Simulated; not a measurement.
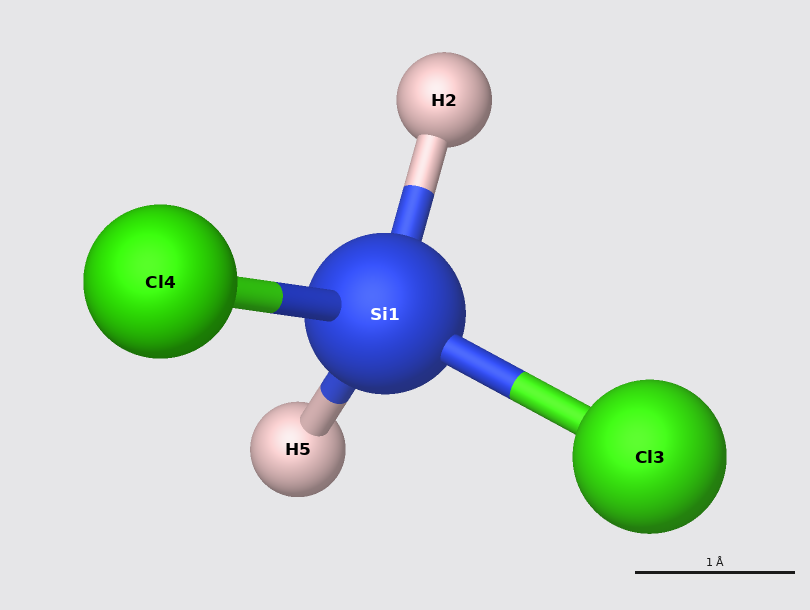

The geometry was computed by an optimisation with PBE0-D4/def2-TZVP.

Estimate the angles H2–Si1–H5, Cl3–Si1–Cl4, H2–Si1–Cl3.

```csv
angle,degrees
H2–Si1–H5,112.8
Cl3–Si1–Cl4,110.1
H2–Si1–Cl3,108.5
```

Time and hardware: the PBE0-D4/def2-TZVP relaxation behind this (5 atoms in its input) took 4.4 s of wall time on 4 threads of Arm Neoverse V2. The host was shared with other jobs. The program was a development build.
